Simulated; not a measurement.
# Atoms in HgO

HgO (space group P4/nmm, No. 129); a = 4.373 Å and c = 3.210 Å. The picture shows the structure after relaxing cell and atoms with PBEsol.

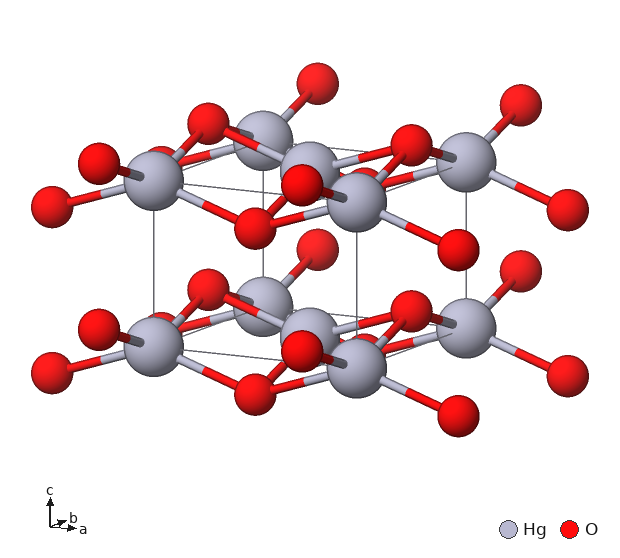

The frame is the conventional cell. Atoms beyond the cell are drawn where they complete the neighbours of those inside.

Around each Hg lie four O, 2.30 Å away. Each O is bound to four Hg. The bonds drawn link the atoms into layers; none run from one layer to the next.

The conventional cell holds 2 formula units in 61.4 Å³, which makes a density of 11.72 g/cm³. This arrangement was built for the calculation; it isn't taken from a measured crystal.

Measured cost: 12 s on 4 threads of Arm Neoverse V1, shared host (cell relaxation, PBEsol, HgO, 4 atoms, k-mesh 10×10×14, cutoff 420 eV).
